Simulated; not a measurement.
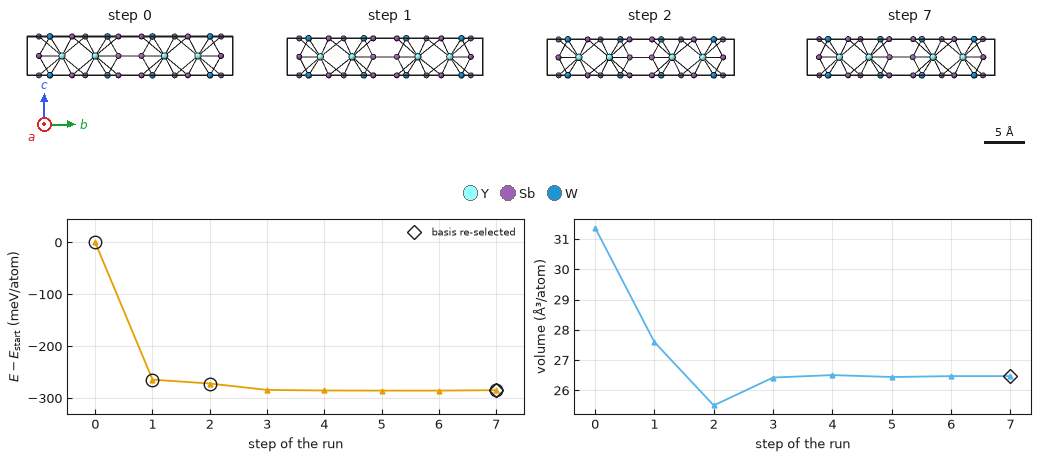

Frames of a relaxation of a crystal of YSb3W (built on the YSi3Ni-65 type type), marked on the history of the run. A ball-and-stick model of the conventional cell (2 times the calculation's cell), seen along the a axis. Lengths and directions refer to the drawn axes.

Method: DFT, PBEsol, plane waves, PAW. Set-up: plane-wave cutoff 420 eV; k-point mesh 4 × 4 × 4; occupations fermi dirac; smearing width 0.03 eV; no spin polarisation; cell and atoms relaxed; force threshold 0.01 eV/Å; at most 120 steps.

**What happens along the run?**

The largest moves relative to the cell, 0.18 Å, are those of Sb atoms. By element the largest moves are Sb 0.18 Å, Y 0.04 Å, W 0.02 Å. The volume changes by −15.6 %, with a 4.878 → 4.831 Å (−1.0 %), b 26.081 → 23.838 Å (−8.6 %), c 4.933 → 4.598 Å (−6.8 %). Near-neighbour distances that change, for instance: Sb–Y 3.835 → 3.428 Å, Sb–Y 3.857 → 3.532 Å, Sb–Y 3.817 → 3.541 Å, Sb–W 2.809 → 2.538 Å. Bond angles that change, for instance: W–Sb–W 120.3° → 130.5°, Y–Sb–Y 79.4° → 86.0°, W–Sb–W 120.9° → 126.5°. The space group stays Cmmm (No. 65). After 6 accepted moves (7 points after the start) the energy has fallen by 285 meV per atom. Largest force component: 2 eV/Å at the start, 0.0095 eV/Å at the end. Pressure: −10.98 GPa at the start and 0.02 GPa at the end. At 1 point the geometry stayed and the basis and grid were re-selected for the new cell (energy shift of 0.8 meV per atom at most each time). From step 0 to 1: Sb atoms move most (0.14 Å), volume −12.1 %, energy −264 meV per atom. From step 1 to 2: Sb atoms move most (0.09 Å), volume −7.6 %, energy −7.5 meV per atom. From step 2 to 7: Sb atoms move most (0.09 Å), volume +3.8 %, energy −12.8 meV per atom.

| step | E − E(0), meV/atom | largest force component, eV/Å | pressure, GPa | volume, Å³/atom | note |
| --- | --- | --- | --- | --- | --- |
| 0 | 0.00 | 2.0491 | -10.98 | 31.379 |  |
| 1 | -264.22 | 0.1847 | -2.89 | 27.598 |  |
| 2 | -271.74 | 0.4030 | 2.88 | 25.504 |  |
| 3 | -284.03 | 0.1314 | 0.02 | 26.427 |  |
| 4 | -285.16 | 0.0436 | -0.13 | 26.507 |  |
| 5 | -285.37 | 0.0237 | 0.09 | 26.443 |  |
| 6 | -285.40 | 0.0094 | 0.02 | 26.473 |  |
| 7 | -284.56 | 0.0095 | 0.02 | 26.473 | same geometry, new basis |

Cost: the PBEsol relaxation behind this (10 atoms in its input) took 74 s of wall time on 4 threads of Arm Neoverse V1, with a peak memory of 1.2 GiB. Command: `dft run input.yaml --threads 4 --pin off --max-ram 4608MiB --backend cpu --events-out ev --progress --plain --runs-dir out`. The host was shared, so the time is rough. The program was a development build.
